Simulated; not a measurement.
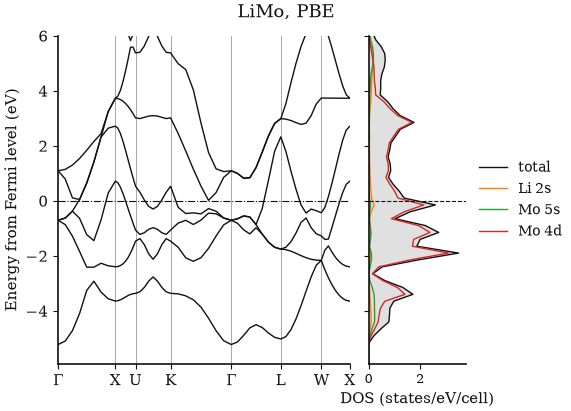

Band structure and density of states of LiMo, space group Fm-3m, 2 atoms in the cell. Level of theory: DFT with PBE, PAW plane waves, no spin polarisation, 13×13×13 k mesh, Fermi-Dirac smearing of 0.1 eV. Energies are counted from the Fermi level. The path runs straight from each named point to the next. The partial curves are projected on Löwdin-orthogonalised atomic shells.

A metal: bands cross the Fermi level along this path. Bands cross the Fermi level on every line of the path. At Γ the nearest levels lie 0.71 eV below and 1.09 eV above the Fermi level. The density of states at the Fermi level isn't well fixed here: it changes fast, and within 0.3 eV it runs from 1.2 to 2.6 per eV and cell.

The structure was built from a prototype or by substitution, so it need not be a known phase. The cell is at 62 GPa in this functional.

Timing: the run behind this (2 atoms in its input) needed 13 s (wall time) on one thread (processor not recorded). The program was a development build.
